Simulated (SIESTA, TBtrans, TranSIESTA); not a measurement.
# Green-function transport: 5 layers of Rh in Cu(100), on the host's in-plane sites (relaxed at zero bias, lead layers held), part 3 of 4

Which level of theory is enough for the transmission of 5 layers of Rh in Cu(100), on the host's in-plane sites (relaxed at zero bias, lead layers held)? The current runs along the third cell vector; the first and last atoms are layers of the leads.

SIESTA 5.4.2, TranSIESTA 5.4.2 and TBtrans 5.4.2; PBE, numerical atomic orbitals (DZP), PseudoDojo norm-conserving files converted to PSML; other levels are named step by step (the session's first sound run).

So far. Step 4 (The junction at zero bias): The cycle met its tolerances with 180 electrons missing, so this case is not a sound solution and its transmission is not used. The charge balance is the check that shows it. Step 5 (The junction at zero bias, case periodic cell): Counted from each run's Fermi level, the end layer's on-site energies lie 0.046 eV from those of the bulk electrode, a small step on average.

In doubt: a PseudoDojo file used here is known to give poor structures and forces (steps 6, 7, 8, 11), which bears on pressures, cells, forces and phonons.

## Step 6: Transmission at zero bias

This step: PBE, numerical atomic orbitals (DZP), PseudoDojo norm-conserving files converted to PSML; Hamiltonian of the periodic cell between leads' self-energies (TBtrans 5.4.2).

With the Hamiltonian fixed, the transmission follows on an energy grid along the real axis; no further self-consistency is needed.

TBT.fdf

```
TS.Voltage 0 eV
TBT.HS DEV.TSHS
%block TBT.k
  20 0 0 0.0
  0 20 0 0.0
  0 0 1 0.0
%endblock TBT.k
%block TBT.Contour.line
  from -0.62 eV to 0.62 eV
  delta 0.04 eV
  method mid-rule
%endblock TBT.Contour.line
TBT.T.Bulk true
TBT.DOS.Gf true
TBT.T.Eig 0
TBT.Elecs.Eta 0.0001 eV
%include DEV.fdf
```

On the command line:

```console
$ OMP_NUM_THREADS=1 mpirun -n 4 tbtrans TBT.fdf > periodic.tbt0.out
```

The log of the run:

```text
[set-up: chosen lines alone; mixer, timer, moment and ruler lines and repeats of a warning are left out throughout]
                           *  WELCOME TO TBtrans  *
reinit: Reading from file TBT.fdf
reinit: System Label: DEV
tbt: Number of transport k-points = 202
tbt: Electronic temperature (reference)             =  300.0000 K
tbt: No applied bias
tbt:           >> Electrodes <<
tbt: >> Left
tbt:   Chemical shift                               =    0.000000 eV
tbt:   Electronic temperature                       =  300.000000 K
tbt:   Electrode self-energy imaginary Eta          =  0.1000E-03 eV
tbt: >> Right
tbt:   Chemical shift                               =    0.000000 eV
tbt:   Electronic temperature                       =  300.000000 K
tbt:   Electrode self-energy imaginary Eta          =  0.1000E-03 eV
ts:              >> TBtrans contour <<
 Left principal cell is perfect!
 Right principal cell is perfect!
Region (10): [A]-device
  [ 5 -- 14 ]
  [ 1 -- 4 ]
  [ 5 -- 8 ]
  [ 15 -- 18 ]
  [ 11 -- 14 ]
Region (4): [TRI] device region
tbt: [memory] sum of electrode and sparse: 6.638 MB
tbt: Estimated file size of DEV.TBT.nc: 8.253 MB
[...]
Currents (ensure entire Fermi function window):
Left -> Right, V [V] / I [A]:  0.00000     V /  0.00000     A
Left -> Right, V [V] / P [W]:  0.00000     V /  0.00000     W
```

The job ended after 88 s (4 MPI ranks of Arm Neoverse V1, shared host; peak memory 0.2 GiB).

Numbers from this step:

| Quantity | Value |
| --- | --- |
| transmission at the Fermi level | 0.5584 |
| open channels of the lead | 0.8922 |
| conductance | 0.5644 G₀ |
| conductance per area | 6.60e14 S/m² |

One spin. Table of transmission by energy, zero at the Fermi level:

| energy (eV) | transmission |
| --- | --- |
| -0.600 | 0.464 |
| -0.560 | 0.484 |
| -0.520 | 0.450 |
| -0.400 | 0.503 |
| -0.320 | 0.539 |
| -0.240 | 0.559 |
| -0.120 | 0.578 |
| -0.040 | 0.554 |
| 0.000 | 0.558 |
| 0.040 | 0.568 |
| 0.120 | 0.596 |
| 0.240 | 0.569 |
| 0.320 | 0.527 |
| 0.400 | 0.428 |
| 0.520 | 0.588 |
| 0.600 | 0.615 |

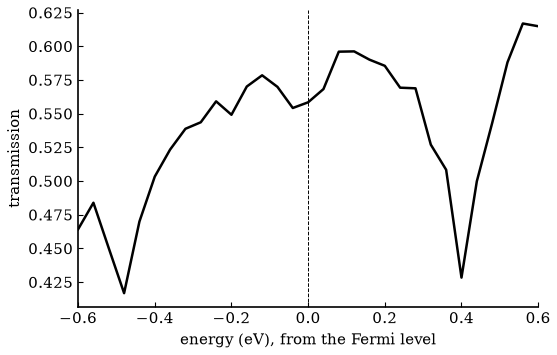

Transmission, plotted against energy.

At the mean Fermi level; k in fractions of b1, b2. Transmission by k, the first 40 of 202 rows:

| k1 | k2 | weight | t |
| --- | --- | --- | --- |
| -0.45 | 0 | 0.005 | 0.8205 |
| -0.4 | 0 | 0.005 | 0.9187 |
| -0.35 | 0 | 0.005 | 0.0848 |
| -0.3 | 0 | 0.005 | 0.9453 |
| -0.25 | 0 | 0.005 | 0.9502 |
| -0.2 | 0 | 0.005 | 0.9285 |
| -0.15 | 0 | 0.005 | 0.9375 |
| -0.1 | 0 | 0.005 | 0.9793 |
| -0.05 | 0 | 0.005 | 0.5121 |
| 0 | 0 | 0.0025 | 0.9923 |
| 0.5 | 0 | 0.0025 | 6.66e-11 |
| -0.45 | 0.05 | 0.005 | 0.08308 |
| -0.4 | 0.05 | 0.005 | 0.966 |
| -0.35 | 0.05 | 0.005 | 0.9227 |
| -0.3 | 0.05 | 0.005 | 0.002712 |
| -0.25 | 0.05 | 0.005 | 0.08733 |
| -0.2 | 0.05 | 0.005 | 0.6745 |
| -0.15 | 0.05 | 0.005 | 0.9452 |
| -0.1 | 0.05 | 0.005 | 0.2231 |
| -0.05 | 0.05 | 0.005 | 0.3642 |
| 0 | 0.05 | 0.005 | 0.5121 |
| 0.05 | 0.05 | 0.005 | 0.3642 |
| 0.1 | 0.05 | 0.005 | 0.2231 |
| 0.15 | 0.05 | 0.005 | 0.9452 |
| 0.2 | 0.05 | 0.005 | 0.6745 |
| 0.25 | 0.05 | 0.005 | 0.08733 |
| 0.3 | 0.05 | 0.005 | 0.002712 |
| 0.35 | 0.05 | 0.005 | 0.9227 |
| 0.4 | 0.05 | 0.005 | 0.966 |
| 0.45 | 0.05 | 0.005 | 0.08308 |
| 0.5 | 0.05 | 0.005 | 5.23e-10 |
| -0.45 | 0.1 | 0.005 | 0.1964 |
| -0.4 | 0.1 | 0.005 | 0.5215 |
| -0.35 | 0.1 | 0.005 | 0.7543 |
| -0.3 | 0.1 | 0.005 | 0.97 |
| -0.25 | 0.1 | 0.005 | 0.9748 |
| -0.2 | 0.1 | 0.005 | 0.9456 |
| -0.15 | 0.1 | 0.005 | 0.6421 |
| -0.1 | 0.1 | 0.005 | 0.9702 |
| -0.05 | 0.1 | 0.005 | 0.2231 |

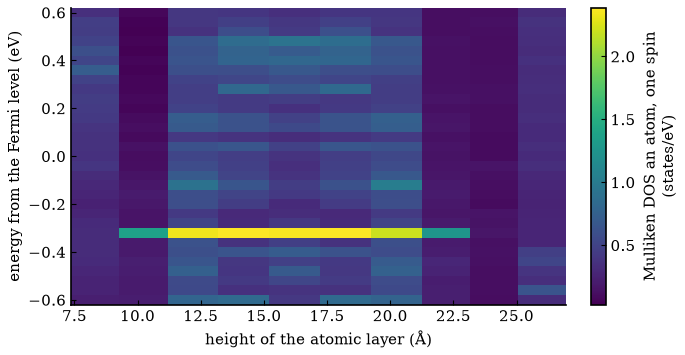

Mulliken DOS an atom, one spin over height of the atomic layer and energy from the Fermi level.

One spin. The open channels of the lead by energy, zero at the Fermi level:

| energy (eV) | open channels of the lead |
| --- | --- |
| -0.600 | 0.832 |
| -0.520 | 0.852 |
| -0.400 | 0.882 |
| -0.320 | 0.882 |
| -0.240 | 0.882 |
| -0.120 | 0.892 |
| -0.040 | 0.912 |
| 0.000 | 0.892 |
| 0.040 | 0.892 |
| 0.120 | 0.912 |
| 0.240 | 0.912 |
| 0.320 | 0.952 |
| 0.400 | 0.952 |
| 0.520 | 0.952 |
| 0.600 | 0.972 |

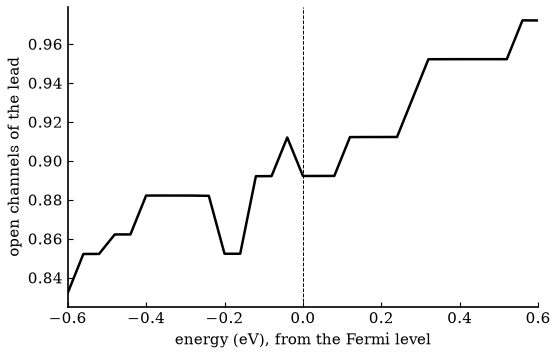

Open channels of the lead against energy.

One spin; device region. Density of states, device against energy, zero at the Fermi level; read off at these points:

| energy (eV) | density of states, device (states/eV) |
| --- | --- |
| -0.600 | 4.72 |
| -0.520 | 3.62 |
| -0.400 | 4.44 |
| -0.320 | 15.2 |
| -0.240 | 2.77 |
| -0.120 | 4.69 |
| -0.040 | 3.58 |
| 0.000 | 3.34 |
| 0.040 | 4.12 |
| 0.120 | 4.29 |
| 0.160 | 4.31 |
| 0.240 | 3.31 |
| 0.320 | 3.67 |
| 0.400 | 4.83 |
| 0.480 | 5.06 |
| 0.520 | 3.39 |
| 0.600 | 2.89 |

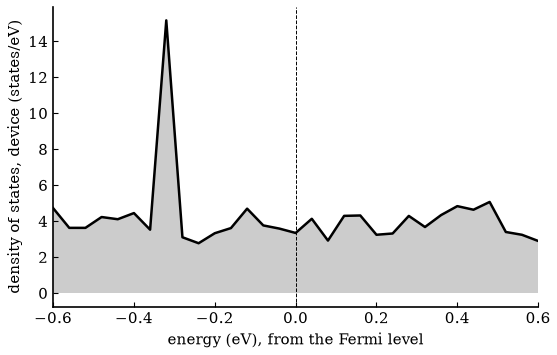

Density of states, device against energy.

The conductance is 0.564 G0. The layers next to the electrodes carry up to 2.9 times the density of states of their neighbours, as a mean over the energy window, which a clean join to the bulk electrodes would not give, so these densities of states aren't the junction's own. In two junctions of this kind that were run again with their own Hamiltonian in the electrode layers, the excess vanished and the conductance moved by 4 and 5 % (one of them with a smaller broadening too); single k-points can move more. By hand: With G0 = 2e²/h = 77.48 µS, G = 0.564 × 77.48 µS = 43.7 µS, a resistance of 22.9 kΩ a cell. Per area that is a resistance of 0.00151 Ω µm², or 0.562 fΩ m² once the contact resistance of the lead's 0.8969 channels (thermal mean) is taken off.

## Step 7: The junction at zero bias, case basis SZP, periodic cell

This step: PBE, numerical atomic orbitals (SZP), PseudoDojo norm-conserving files converted to PSML; periodic run of the junction (SIESTA 5.4.2).

Changed here: basis SZP, periodic cell. A smaller basis is cheaper as a rule and a larger one more complete; the conductance shows what that is worth. The electrode was run again at this level first.

DEV.fdf

```
SystemLabel DEV
NumberOfAtoms 18
NumberOfSpecies 2
%block ChemicalSpeciesLabel
  1 29 Cu
  2 45 Rh
%endblock ChemicalSpeciesLabel
LatticeConstant 1.0 Ang
%block LatticeVectors
  2.573869 0.000000 0.000000
  0.000000 2.573869 0.000000
  0.000000 0.000000 34.260676
%endblock LatticeVectors
AtomicCoordinatesFormat Ang
%block AtomicCoordinatesAndAtomicSpecies
  0.000000 0.000000 0.910000 1
  1.286934 1.286934 2.730000 1
  0.000000 0.000000 4.550000 1
  1.286934 1.286934 6.370000 1
  0.000000 0.000001 8.310881 1
  1.286933 1.286933 10.200871 1
  -0.000004 -0.000003 12.195090 2
  1.286931 1.286931 14.191396 2
  -0.000004 -0.000004 16.220987 2
  1.286931 1.286931 18.249435 2
  0.000012 0.000012 20.247268 2
  1.286934 1.286934 22.238144 1
  -0.000000 -0.000000 24.114815 1
  1.286934 1.286935 26.013101 1
  0.000000 0.000000 27.890676 1
  1.286934 1.286934 29.710676 1
  0.000000 0.000000 31.530676 1
  1.286934 1.286934 33.350676 1
%endblock AtomicCoordinatesAndAtomicSpecies
XC.Functional GGA
XC.Authors PBE
PAO.BasisSize SZP
PAO.EnergyShift 0.01 Ry
PAO.SplitNorm 0.15
Mesh.Cutoff 300 Ry
ElectronicTemperature 300 K
Spin non-polarized
MaxSCFIterations 200
SCF.MustConverge true
SCF.DM.Tolerance 0.0001
SCF.H.Tolerance 0.001 eV
SCF.Mixer.Method Pulay
SCF.Mixer.Weight 0.05
SCF.Mixer.History 10
WriteMullikenPop 1
%block kgrid.MonkhorstPack
  10 0 0 0.0
  0 10 0 0.0
  0 0 2 0.0
%endblock kgrid.MonkhorstPack
%block TS.Elecs
  Left
  Right
%endblock TS.Elecs
%block TS.Elec.Left
  HS ELEC.TSHS
  DM-init bulk
  chemical-potential Left
  semi-inf-direction -A3
  electrode-position 1
  bulk true
  Eta 0.0001 eV
  Out-of-core true
  tbt.Out-of-core false
%endblock TS.Elec.Left
%block TS.Elec.Right
  HS ELEC.TSHS
  DM-init bulk
  chemical-potential Right
  semi-inf-direction +A3
  electrode-position end -1
  bulk true
  Eta 0.0001 eV
  Out-of-core true
  tbt.Out-of-core false
%endblock TS.Elec.Right
%block TS.ChemPots
  Left
  Right
%endblock TS.ChemPots
%block TS.ChemPot.Left
  mu V/2
  contour.eq
    begin
      C-Left
      T-Left
    end
%endblock TS.ChemPot.Left
%block TS.Contour.C-Left
  part circle
  from -130.0 eV + V/2 to -10 kT + V/2
  points 40
  method g-legendre
%endblock TS.Contour.C-Left
%block TS.Contour.T-Left
  part tail
  from prev to inf
  points 10
  method g-fermi
%endblock TS.Contour.T-Left
%block TS.ChemPot.Right
  mu -V/2
  contour.eq
    begin
      C-Right
      T-Right
    end
%endblock TS.ChemPot.Right
%block TS.Contour.C-Right
  part circle
  from -130.0 eV - V/2 to -10 kT - V/2
  points 40
  method g-legendre
%endblock TS.Contour.C-Right
%block TS.Contour.T-Right
  part tail
  from prev to inf
  points 10
  method g-fermi
%endblock TS.Contour.T-Right
TS.Elecs.Neglect.Principal true
TS.Contours.Eq.Pole 2.5 eV
%block TS.Contours.nEq
  neq
%endblock TS.Contours.nEq
%block TS.Contour.nEq.neq
  part line
  from -|V|/2 - 5 kT to |V|/2 + 5 kT
  delta 0.02 eV
  method mid-rule
%endblock TS.Contour.nEq.neq
Diag.ParallelOverK true
SaveElectrostaticPotential true
DM.UseSaveDM true
SolutionMethod diagon
TS.HS.Save true
```

On the command line:

```console
$ OMP_NUM_THREADS=1 mpirun -n 4 siesta DEV.fdf > szp.scf0.out
```

The log of the run:

```text
[...]
initatomlists: Number of atoms, orbitals, and projectors:     18   234   324
siesta: k-grid: Number of k-points = 116
Attempting to read DM from file... Failed...
InitMesh: MESH = 30 x 30 x 360 = 324000
[...]
iscf     Eharris(eV)        E_KS(eV)     FreeEng(eV)     dDmax    Ef(eV) dHmax(eV)
[...]
scf:   43   -83005.569692   -83005.569696   -83005.593640  0.000093 -1.787735  0.012760
   scf:   44   -83005.569693   -83005.569695   -83005.593643  0.000066 -1.788508  0.002899
   scf:   45   -83005.569693   -83005.569694   -83005.593644  0.000042 -1.788746  0.001868
   scf:   46   -83005.569691   -83005.569692   -83005.593644  0.000021 -1.788890  0.000813
[...]
SCF Convergence by DM+H criterion
max |DM_out - DM_in|         :     0.0000210805
max |H_out - H_in|      (eV) :     0.0008130564
SCF cycle converged after 46 iterations
siesta:         Total =  -83005.569692
siesta:         Fermi =      -1.788890
Job completed
```

Wall time 2 min (4 MPI ranks); peak memory 0.88 GiB.

Counted from each run's Fermi level, the end layer's on-site energies lie 0.056 eV from those of the bulk electrode, a step that scatters a little. The largest force on an atom between the electrode layers is 0.52 eV/Å.

## Step 8: T(E) at 0 V

This step: PBE, numerical atomic orbitals (SZP), PseudoDojo norm-conserving files converted to PSML; Hamiltonian of the periodic cell between leads' self-energies (TBtrans 5.4.2).

TBT.fdf is that of step 6.

On the command line:

```console
$ OMP_NUM_THREADS=1 mpirun -n 4 tbtrans TBT.fdf > szp.tbt0.out
```

The log of the run:

```text
[set-up: chosen lines alone; mixer, timer, moment and ruler lines and repeats of a warning are left out throughout]
                           *  WELCOME TO TBtrans  *
reinit: Reading from file TBT.fdf
reinit: System Label: DEV
tbt: Number of transport k-points = 202
tbt: Electronic temperature (reference)             =  300.0000 K
tbt: No applied bias
tbt:           >> Electrodes <<
tbt: >> Left
tbt:   Chemical shift                               =    0.000000 eV
tbt:   Electronic temperature                       =  300.000000 K
[...]
tbt:   Electronic temperature                       =  300.000000 K
tbt:   Electrode self-energy imaginary Eta          =  0.1000E-03 eV
ts:              >> TBtrans contour <<
 Left principal cell is perfect!
 Right principal cell is perfect!
Region (10): [A]-device
  [ 5 -- 14 ]
  [ 1 -- 4 ]
  [ 5 -- 8 ]
  [ 15 -- 18 ]
  [ 11 -- 14 ]
Region (4): [TRI] device region
tbt: [memory] sum of electrode and sparse: 4.275 MB
tbt: Estimated file size of DEV.TBT.nc: 5.672 MB
[...]
Currents (ensure entire Fermi function window):
Left -> Right, V [V] / I [A]:  0.00000     V /  0.00000     A
Left -> Right, V [V] / P [W]:  0.00000     V /  0.00000     W
```

It took 33 s on 4 MPI ranks; peak memory 0.19 GiB.

One spin. The transmission by energy, zero at the Fermi level:

| energy (eV) | transmission |
| --- | --- |
| -0.600 | 0.435 |
| -0.480 | 0.404 |
| -0.320 | 0.488 |
| -0.200 | 0.492 |
| -0.120 | 0.525 |
| -0.080 | 0.521 |
| 0.000 | 0.507 |
| 0.080 | 0.538 |
| 0.160 | 0.553 |
| 0.200 | 0.548 |
| 0.320 | 0.473 |
| 0.480 | 0.500 |
| 0.520 | 0.585 |
| 0.600 | 0.551 |

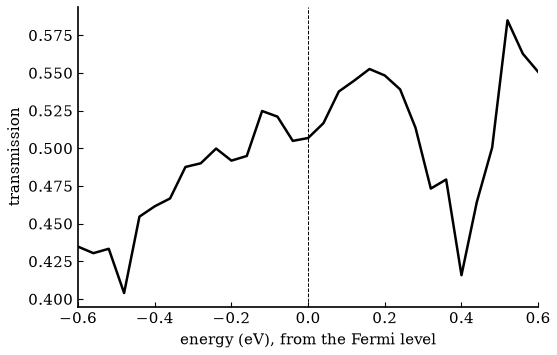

Transmission against energy.

The conductance is 0.513 G0, 9.1 % under that of the case periodic cell. The layers next to the electrodes carry up to 2.7 times the density of states of their neighbours, as a mean over the energy window, which a clean join to the bulk electrodes would not give, so these densities of states aren't the junction's own. In two junctions of this kind that were run again with their own Hamiltonian in the electrode layers, the excess vanished and the conductance moved by 4 and 5 % (one of them with a smaller broadening too); single k-points can move more. Per area that is a resistance of 0.00167 Ω µm², or 0.724 fΩ m² once the contact resistance of the lead's 0.9071 channels (thermal mean) is taken off.

## Step 9: The junction at zero bias, case functional LDA, periodic cell

This step: LDA, numerical atomic orbitals (DZP), PseudoDojo norm-conserving files converted to PSML; periodic run of the junction (SIESTA 5.4.2).

Changed here: functional LDA, periodic cell. The functional moves the levels of the channel against the Fermi level. The electrode was run again at this level first.

Edit DEV.fdf of step 7 so:

```diff
@@ -34,5 +34,5 @@
 %endblock AtomicCoordinatesAndAtomicSpecies
-XC.Functional GGA
-XC.Authors PBE
-PAO.BasisSize SZP
+XC.Functional LDA
+XC.Authors PW92
+PAO.BasisSize DZP
 PAO.EnergyShift 0.01 Ry
```

On the command line:

```console
$ OMP_NUM_THREADS=1 mpirun -n 4 siesta DEV.fdf > lda.scf0.out
```

The log of the run:

```text
[...]
initatomlists: Number of atoms, orbitals, and projectors:     18   342   324
siesta: k-grid: Number of k-points = 116
Attempting to read DM from file... Failed...
InitMesh: MESH = 30 x 30 x 360 = 324000
[...]
iscf     Eharris(eV)        E_KS(eV)     FreeEng(eV)     dDmax    Ef(eV) dHmax(eV)
[...]
scf:   32   -82961.603626   -82961.603628   -82961.628371  0.000120 -2.107561  0.003007
   scf:   33   -82961.603631   -82961.603629   -82961.628372  0.000046 -2.107567  0.002138
   scf:   34   -82961.603634   -82961.603632   -82961.628372  0.000064 -2.107568  0.001142
   scf:   35   -82961.603631   -82961.603631   -82961.628372  0.000079 -2.107801  0.000734
[...]
SCF Convergence by DM+H criterion
max |DM_out - DM_in|         :     0.0000786027
max |H_out - H_in|      (eV) :     0.0007335980
SCF cycle converged after 35 iterations
siesta:         Total =  -82961.603631
siesta:         Fermi =      -2.107801
Job completed
```

Elapsed: 3.3 min, on 4 MPI ranks; peak memory 0.98 GiB.

Counted from each run's Fermi level, the end layer's on-site energies lie 0.045 eV from those of the bulk electrode, a small step on average.

## Step 10: T(E) at 0 V (run 2)

This step: LDA, numerical atomic orbitals (DZP), PseudoDojo norm-conserving files converted to PSML; Hamiltonian of the periodic cell between leads' self-energies (TBtrans 5.4.2).

TBT.fdf is that of step 8.

On the command line:

```console
$ OMP_NUM_THREADS=1 mpirun -n 4 tbtrans TBT.fdf > lda.tbt0.out
```

The log of the run:

```text
[set-up: chosen lines alone; mixer, timer, moment and ruler lines and repeats of a warning are left out throughout]
                           *  WELCOME TO TBtrans  *
reinit: Reading from file TBT.fdf
reinit: System Label: DEV
tbt: Number of transport k-points = 202
tbt: Electronic temperature (reference)             =  300.0000 K
tbt: No applied bias
tbt:           >> Electrodes <<
tbt: >> Left
tbt:   Chemical shift                               =    0.000000 eV
tbt:   Electronic temperature                       =  300.000000 K
[...]
tbt:   Electronic temperature                       =  300.000000 K
tbt:   Electrode self-energy imaginary Eta          =  0.1000E-03 eV
ts:              >> TBtrans contour <<
 Left principal cell is perfect!
 Right principal cell is perfect!
Region (10): [A]-device
  [ 5 -- 14 ]
  [ 1 -- 4 ]
  [ 5 -- 8 ]
  [ 15 -- 18 ]
  [ 11 -- 14 ]
Region (4): [TRI] device region
tbt: [memory] sum of electrode and sparse: 6.662 MB
tbt: Estimated file size of DEV.TBT.nc: 8.253 MB
[...]
Currents (ensure entire Fermi function window):
Left -> Right, V [V] / I [A]:  0.00000     V /  0.00000     A
Left -> Right, V [V] / P [W]:  0.00000     V /  0.00000     W
```

Elapsed: 89 s, on 4 MPI ranks; peak memory 0.21 GiB.

One spin. The transmission by energy, zero at the Fermi level:

| energy (eV) | transmission |
| --- | --- |
| -0.600 | 0.465 |
| -0.560 | 0.480 |
| -0.480 | 0.436 |
| -0.320 | 0.535 |
| -0.200 | 0.558 |
| -0.120 | 0.571 |
| -0.080 | 0.562 |
| 0.000 | 0.562 |
| 0.080 | 0.606 |
| 0.120 | 0.611 |
| 0.200 | 0.589 |
| 0.320 | 0.526 |
| 0.480 | 0.588 |
| 0.600 | 0.622 |

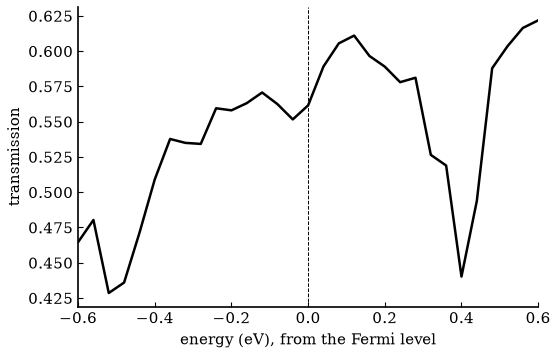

Transmission, plotted against energy.

The conductance is 0.570 G0, 0.99 % over that of the case periodic cell. The layers next to the electrodes carry up to 5.9 times the density of states of their neighbours, as a mean over the energy window, which a clean join to the bulk electrodes would not give, so these densities of states aren't the junction's own. In two junctions of this kind that were run again with their own Hamiltonian in the electrode layers, the excess vanished and the conductance moved by 4 and 5 % (one of them with a smaller broadening too); single k-points can move more. Per area that is a resistance of 0.00150 Ω µm², or 0.547 fΩ m² once the contact resistance of the lead's 0.8971 channels (thermal mean) is taken off.

## Step 11: The junction at zero bias

This step: PBE, numerical atomic orbitals (DZP), PseudoDojo norm-conserving files converted to PSML; periodic run of the junction (SIESTA 5.4.2).

 The transverse mesh named in this case acts in the transmission step alone.

Edit DEV.fdf of step 9 so:

```diff
@@ -34,4 +34,4 @@
 %endblock AtomicCoordinatesAndAtomicSpecies
-XC.Functional LDA
-XC.Authors PW92
+XC.Functional GGA
+XC.Authors PBE
 PAO.BasisSize DZP
```

On the command line:

```console
$ OMP_NUM_THREADS=1 mpirun -n 4 siesta DEV.fdf > dense.scf0.out
```

The log of the run:

```text
[...]
initatomlists: Number of atoms, orbitals, and projectors:     18   342   324
siesta: k-grid: Number of k-points = 116
Attempting to read DM from file... Failed...
InitMesh: MESH = 30 x 30 x 360 = 324000
[...]
iscf     Eharris(eV)        E_KS(eV)     FreeEng(eV)     dDmax    Ef(eV) dHmax(eV)
[...]
scf:   31   -83010.818335   -83010.818334   -83010.842768  0.000059 -1.741527  0.001527
   scf:   32   -83010.818334   -83010.818334   -83010.842768  0.000049 -1.741544  0.002770
   scf:   33   -83010.818335   -83010.818335   -83010.842768  0.000056 -1.741569  0.001952
   scf:   34   -83010.818337   -83010.818336   -83010.842769  0.000074 -1.741484  0.000779
[...]
SCF Convergence by DM+H criterion
max |DM_out - DM_in|         :     0.0000743437
max |H_out - H_in|      (eV) :     0.0007791228
SCF cycle converged after 34 iterations
siesta:         Total =  -83010.818336
siesta:         Fermi =      -1.741484
Job completed
```

The job ended after 3.2 min (4 MPI ranks; peak memory 0.99 GiB).

Counted from each run's Fermi level, the end layer's on-site energies lie 0.046 eV from those of the bulk electrode, a small step on average.

[end of part 3 of 4]

[Logs are printed without paths, hosts, clocks, repeated set-up lines and the standing remarks that a program may print on its own settings, such as how far it seeks lower states.]

[Hosts, paths, dates, database ids (printed as entryN), source tags and the programs' standing remarks are cut or masked in the printed files.]

[The hand estimate by Mott's formula is printed only where it lies within 25 % of the full integral.]
